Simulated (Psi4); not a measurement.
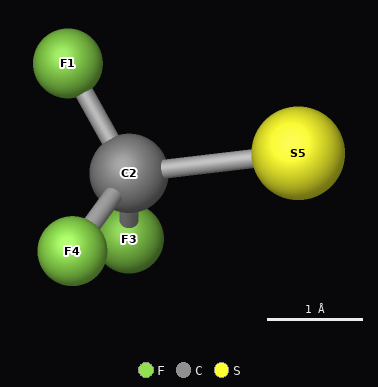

The input geometry (ball-and-stick view, seen at a tilt; atoms are numbered from 1 in the order of the input).

Run report: CF3S, geometry relaxation (part 1 of 2)

CF3S, multiplicity 2, computed with SVWN-RPA/def2-SVP, UKS (Psi4 1.11).

The run did not end well. The atoms were displaced at random from an optimised geometry.

The input (job.py):
```python
import psi4

psi4.set_memory(1600000000)
psi4.set_num_threads(1)
psi4.set_output_file('output.dat', False)

geom = psi4.geometry("""
0 2
F      0.265026     0.110369     1.346229
C     -0.078782    -0.103421     0.085035
F     -1.191928    -0.653131    -0.108414
F      0.876241    -0.959462    -0.513982
S      0.121866     1.490135    -0.982015
""")

psi4.set_options({
    'basis': 'def2-SVP',
    'reference': 'uks',
    'geom_maxiter': 60,
    'level_shift': 0.3,
    'level_shift_cutoff': 1e-09,
    'd_convergence': 1e-06,
    'maxiter': 150,
})

e = psi4.optimize("svwn", molecule=geom)
print(f'svwn energy: {e:.10f} Eh')
print(geom.to_string(dtype='xyz', units='Angstrom'))
for k, v in sorted(psi4.core.scalar_variables().items()):
    print(f'{k:45s} {v:18.10f}')
```

Run as:
```bash
python job.py
```

What the program printed:
```
Psi4 1.11 release

gradient() will perform analytic gradient computation.

   => Loading Basis Set <=

    Name: DEF2-SVP
    Role: ORBITAL
    Keyword: BASIS

         ---------------------------------------------------------
                                   SCF
                              UKS Reference
                        1 Threads,   1525 MiB Core
         ---------------------------------------------------------

  ==> Geometry <==

    Molecular point group: c1
    Full point group: C1

    Geometry (in Angstrom), charge = 0, multiplicity = 2:

       Center              X                  Y                   Z               Mass
    ------------   -----------------  -----------------  -----------------  -----------------
         F            0.245332032706    -0.066537746121     1.510885928549    18.998403162730
         C           -0.098475967294    -0.280327746121     0.249691928549    12.000000000000
         F           -1.211621967294    -0.830037746121     0.056242928549    18.998403162730
         F            0.856547032706    -1.136368746121    -0.349325071451    18.998403162730
         S            0.102172032706     1.313228253879    -0.817358071451    31.972071174400

  Running in c1 symmetry.

  Rotational constants: A =      0.18582  B =      0.10718  C =      0.10398 [cm^-1]
  Rotational constants: A =   5570.60628  B =   3213.08175  C =   3117.30562 [MHz]
  Nuclear repulsion =  235.701806589160896

  Charge       = 0
  Multiplicity = 2
  Electrons    = 49
  Nalpha       = 25
  Nbeta        = 24

  ==> Algorithm <==

  SCF Algorithm Type is DF.
  DIIS enabled.
  MOM disabled.
  Fractional occupation disabled.
  Guess Type is SAD.
  Energy threshold   = 1.00e-08
  Density threshold  = 1.00e-06
  Integral threshold = 1.00e-12

  ==> Primary Basis <==

  Basis Set: DEF2-SVP
    Blend: DEF2-SVP
    Number of shells: 32
    Number of basis functions: 74
    Number of Cartesian functions: 79
    Spherical Harmonics?: true
    Max angular momentum: 2

  ==> DFT Potential <==

   => LibXC <=

    Version 7.1.2

   => Composite Functional: SVWN <=

    Slater exchange
    Vosko, Wilk & Nusair (VWN5_RPA)

    Deriv               =              1
    GGA                 =          FALSE
    Meta                =          FALSE

    Exchange Hybrid     =          FALSE
    MP2 Hybrid          =          FALSE

   => Exchange Functionals <=

    1.0000         XC_LDA_X

   => Correlation Functionals <=

    1.0000   XC_LDA_C_VWN_RPA

   => LibXC Density Thresholds  <==

    XC_LDA_C_VWN_RPA:  1.00E-15
    XC_LDA_X:  1.00E-15

   => Molecular Quadrature <=

    Radial Scheme          =       TREUTLER
    Pruning Scheme         =           NONE
    Nuclear Scheme         =       TREUTLER

    Blocking Scheme        =         OCTREE
    BS radius alpha        =              1
    Pruning alpha          =              1
    Radial Points          =             75
    Spherical Points       =            302
    Total Points           =         106933
    Total Blocks           =            866
    Max Points             =            256
    Max Functions          =             72
    Weights Tolerance      =       1.00E-15

   => Loading Basis Set <=

    Name: (DEF2-SVP AUX)
    Role: JKFIT
    Keyword: DF_BASIS_SCF

  ==> Integral Setup <==

  DFHelper Memory: AOs need 0.020 GiB; user supplied 1.071 GiB.
  SCF_SUBTYPE=INCORE selected. In-core MEM_DF algorithm will be used.
  Using in-core AOs.

  ==> MemDFJK: Density-Fitted J/K Matrices <==

    J tasked:                   Yes
    K tasked:                    No
    wK tasked:                   No
    Memory [MiB]:              1096
    Algorithm:                 Core
    Schwarz Cutoff:           1E-12
    Mask sparsity (%):       1.5705
    Fitting Condition:        1E-10

   => Auxiliary Basis Set <=

  Basis Set: (DEF2-SVP AUX)
    Blend: DEF2-UNIVERSAL-JKFIT
    Number of shells: 138
    Number of basis functions: 434
    Number of Cartesian functions: 523
    Spherical Harmonics?: true
    Max angular momentum: 4

  Cached 100.0% of DFT collocation blocks in 0.047 [GiB].

  Minimum eigenvalue in the overlap matrix is 1.1426495772E-02.
  Reciprocal condition number of the overlap matrix is 3.0011569000E-03.
    Using symmetric orthogonalization.

  ==> Pre-Iterations <==

  SCF Guess: Superposition of Atomic Densities via on-the-fly atomic UHF (no occupation information).

   -------------------------
    Irrep   Nso     Nmo
   -------------------------
     A         74      74
   -------------------------
    Total      74      74
   -------------------------

  ==> Iterations <==

                           Total Energy        Delta E     RMS |[F,P]|

   @DF-UKS iter SAD:  -732.62575521531710   -7.32626e+02   0.00000e+00
   @DF-UKS iter   1:  -732.72025635527359   -9.45011e-02   5.45387e-03 ADIIS/DIIS/SHIFT
   @DF-UKS iter   2:  -732.73043312123605   -1.01768e-02   5.37936e-03 ADIIS/DIIS/SHIFT
   @DF-UKS iter   3:  -732.77492111139986   -4.44880e-02   8.27263e-04 ADIIS/DIIS/SHIFT
   @DF-UKS iter   4:  -732.77651331879429   -1.59221e-03   1.60855e-04 ADIIS/DIIS/SHIFT
   @DF-UKS iter   5:  -732.77657861942271   -6.53006e-05   5.37502e-05 DIIS/SHIFT
   @DF-UKS iter   6:  -732.77658546276245   -6.84334e-06   1.24859e-05 DIIS/SHIFT
   @DF-UKS iter   7:  -732.77658640148331   -9.38721e-07   6.27232e-06 DIIS/SHIFT
   @DF-UKS iter   8:  -732.77658675928444   -3.57801e-07   2.87347e-06 DIIS/SHIFT
   @DF-UKS iter   9:  -732.77658691612544   -1.56841e-07   1.98375e-06 DIIS/SHIFT
   @DF-UKS iter  10:  -732.77658699980998   -8.36845e-08   1.61919e-06 DIIS/SHIFT
   @DF-UKS iter  11:  -732.77658705221256   -5.24026e-08   1.12014e-06 DIIS/SHIFT
   @DF-UKS iter  12:  -732.77658708656372   -3.43512e-08   9.96248e-07 DIIS/SHIFT
   @DF-UKS iter  13:  -732.77658711370293   -2.71392e-08   8.70325e-07 DIIS/SHIFT
   @DF-UKS iter  14:  -732.77658713545713   -2.17542e-08   8.31773e-07 DIIS/SHIFT
   @DF-UKS iter  15:  -732.77658715480084   -1.93437e-08   7.95483e-07 DIIS/SHIFT
   @DF-UKS iter  16:  -732.77658717245379   -1.76530e-08   7.82437e-07 DIIS/SHIFT
   @DF-UKS iter  17:  -732.77658718956638   -1.71126e-08   7.25069e-07 DIIS/SHIFT
   @DF-UKS iter  18:  -732.77658720468582   -1.51194e-08   7.91476e-07 DIIS/SHIFT
   @DF-UKS iter  19:  -732.77658721879766   -1.41118e-08   8.95452e-07 DIIS/SHIFT
   @DF-UKS iter  20:  -732.77658723185391   -1.30563e-08   1.01026e-06 DIIS/SHIFT
   @DF-UKS iter  21:  -732.77658724613434   -1.42804e-08   9.50326e-07 DIIS/SHIFT
   @DF-UKS iter  22:  -732.77658725828530   -1.21510e-08   1.08241e-06 DIIS/SHIFT
   @DF-UKS iter  23:  -732.77658726535503   -7.06973e-09   1.52882e-06 DIIS/SHIFT
   @DF-UKS iter  24:  -732.77658727980679   -1.44518e-08   1.34168e-06 DIIS/SHIFT
   @DF-UKS iter  25:  -732.77658729313896   -1.33322e-08   1.23852e-06 DIIS/SHIFT
   @DF-UKS iter  26:  -732.77658729968346   -6.54450e-09   1.62928e-06 DIIS/SHIFT
   @DF-UKS iter  27:  -732.77658730774908   -8.06563e-09   1.80657e-06 DIIS/SHIFT
   @DF-UKS iter  28:  -732.77658731595579   -8.20671e-09   1.94076e-06 DIIS/SHIFT
   @DF-UKS iter  29:  -732.77658733081194   -1.48561e-08   1.66163e-06 DIIS/SHIFT
   @DF-UKS iter  30:  -732.77658733133580   -5.23869e-10   2.21295e-06 DIIS/SHIFT
   @DF-UKS iter  31:  -732.77658733890644   -7.57063e-09   2.29280e-06 DIIS/SHIFT
   @DF-UKS iter  32:  -732.77658733266810    6.23834e-09   2.93686e-06 DIIS/SHIFT
   @DF-UKS iter  33:  -732.77658734589193   -1.32238e-08   2.71144e-06 DIIS/SHIFT
   @DF-UKS iter  34:  -732.77658737510467   -2.92127e-08   1.68898e-06 DIIS/SHIFT
   @DF-UKS iter  35:  -732.77658739741855   -2.23139e-08   6.60620e-07 DIIS/SHIFT
   @DF-UKS iter  36:  -732.77658740630909   -8.89054e-09   9.18011e-07 DIIS/SHIFT
  Energy and wave function converged.

  ==> Post-Iterations <==

   Electrons on quadrature grid:
      Nalpha   =   24.9999966467 ; deviation = -3.353e-06
      Nbeta    =   23.9999967246 ; deviation = -3.275e-06
      Ntotal   =   48.9999933713 ; deviation = -6.629e-06

   @Spin Contamination Metric:   1.424913844E-03
   @S^2 Expected:                7.500000000E-01
   @S^2 Observed:                7.514249138E-01
   @S   Expected:                5.000000000E-01
   @S   Observed:                5.000000000E-01

    Orbital Energies [Eh]
    ---------------------

    Alpha Occupied:

       1A    -87.747924     2A    -24.197164     3A    -24.180723
       4A    -24.146591     5A    -10.081288     6A     -7.697698
       7A     -5.763987     8A     -5.758049     9A     -5.745522
      10A     -1.256744    11A     -1.172174    12A     -1.112479
      13A     -0.721947    14A     -0.650048    15A     -0.596211
      16A     -0.577530    17A     -0.531713    18A     -0.461861
      19A     -0.451586    20A     -0.436614    21A     -0.409758
      22A     -0.385922    23A     -0.348262    24A     -0.297608
      25A     -0.261641

    Alpha Virtual:

      26A      0.240223    27A      0.333907    28A      0.382775
      29A      0.430480    30A      0.549968    31A      0.618401
      32A      0.629784    33A      0.671923    34A      0.800701
      35A      0.838957    36A      0.853998    37A      0.858720
      38A      0.862606    39A      0.884196    40A      0.943032
      41A      0.990666    42A      1.169125    43A      1.238071
      44A      1.273571    45A      1.316396    46A      1.343037
      47A      1.391136    48A      1.479253    49A      1.554307
      50A      1.590990    51A      1.657155    52A      1.775926
      53A      1.779365    54A      1.916838    55A      1.993131
      56A      2.064261    57A      2.083013    58A      2.156159
      59A      2.251328    60A      3.163705    61A      3.172180
      62A      3.180839    63A      3.193134    64A      3.197091
      65A      3.230006    66A      3.234062    67A      3.306244
      68A      3.358779    69A      3.505962    70A      3.682769
      71A      3.694886    72A      3.804005    73A      3.985746
      74A      4.054032

    Beta Occupied:

       1A    -87.743076     2A    -24.197138     3A    -24.180644
       4A    -24.144937     5A    -10.081874     6A     -7.692136
       7A     -5.753785     8A     -5.751934     9A     -5.741360
      10A     -1.256564    11A     -1.172088    12A     -1.110146
      13A     -0.707235    14A     -0.643662    15A     -0.596214
      16A     -0.576397    17A     -0.522003    18A     -0.461147
      19A     -0.450100    20A     -0.436267    21A     -0.405285
      22A     -0.384545    23A     -0.339349    24A     -0.247022

    Beta Virtual:

      25A      0.050830    26A      0.251162    27A      0.337892
      28A      0.383785    29A      0.432210    30A      0.557533
      31A      0.628694    32A      0.638960    33A      0.674269
      34A      0.814560    35A      0.860795    36A      0.887759
      37A      0.892471    38A      0.898237    39A      0.899237
      40A      0.971573    41A      0.999604    42A      1.182753
      43A      1.238764    44A      1.275024    45A      1.319594
      46A      1.344810    47A      1.397715    48A      1.479587
      49A      1.555182    50A      1.593120    51A      1.659205
      52A      1.775577    53A      1.780188    54A      1.918528
      55A      1.994124    56A      2.064884    57A      2.085213
      58A      2.156692    59A      2.251712    60A      3.164120
      61A      3.172439    62A      3.181407    63A      3.193522
      64A      3.197413    65A      3.232354    66A      3.236713
      67A      3.307867    68A      3.359327    69A      3.507134
      70A      3.683005    71A      3.695255    72A      3.805383
      73A      3.985778    74A      4.054174

    Final Occupation by Irrep:
              A
    DOCC [    24 ]
    SOCC [     1 ]
    NA   [    25 ]
    NB   [    24 ]

  @DF-UKS Final Energy:  -732.77658740630909

   => Energetics <=

    Nuclear Repulsion Energy =            235.7018065891608956
    One-Electron Energy =               -1486.4424153757904605
    Two-Electron Energy =                 577.7131809968095695
    DFT Exchange-Correlation Energy =     -59.7491596164891234
    Empirical Dispersion Energy =           0.0000000000000000
    VV10 Nonlocal Energy =                  0.0000000000000000
    Total Energy =                       -732.7765874063090905

  UHF NO Occupations:
  HONO-2 :   23  A 1.9997772
  HONO-1 :   24  A 1.9995652
  HONO-0 :   25  A 1.0000000
  LUNO+0 :   26  A 0.0004348
  LUNO+1 :   27  A 0.0002228
  LUNO+2 :   28  A 0.0000372
  LUNO+3 :   29  A 0.0000144

Computation Completed

Properties will be evaluated at   0.000000,   0.000000,   0.000000 [a0]

Properties computed using the SCF density matrix

 Multipole Moments:

 ------------------------------------------------------------------------------------
     Multipole            Electronic (a.u.)      Nuclear  (a.u.)        Total (a.u.)
 ------------------------------------------------------------------------------------

 L = 1.  Multiply by 2.5417464519 to convert [e a0] to [Debye]
 Dipole X            :         -0.3779191            0.1062226           -0.2716965
 Dipole Y            :         -1.8824518            1.9524413            0.0699895
 Dipole Z            :          1.2987043           -1.1703896            0.1283147
 Magnitude           :                                                    0.3085161

 ------------------------------------------------------------------------------------

	total time  =          6 seconds =       0.10 minutes

         ------------------------------------------------------------
                                   SCF GRAD
         ------------------------------------------------------------

  ==> Geometry <==

    Molecular point group: c1
    Full point group: C1

    Geometry (in Angstrom), charge = 0, multiplicity = 2:

       Center              X                  Y                   Z               Mass
    ------------   -----------------  -----------------  -----------------  -----------------
         F            0.245332032706    -0.066537746121     1.510885928549    18.998403162730
         C           -0.098475967294    -0.280327746121     0.249691928549    12.000000000000
         F           -1.211621967294    -0.830037746121     0.056242928549    18.998403162730
         F            0.856547032706    -1.136368746121    -0.349325071451    18.998403162730
         S            0.102172032706     1.313228253879    -0.817358071451    31.972071174400

  Nuclear repulsion =  235.701806589160896

  ==> Basis Set <==
```

Cost: the Psi4 run behind this (5 atoms in its input) lasted 29 s of wall time on one thread of Intel Xeon 6975P-C (Granite Rapids). The host was shared with other jobs.
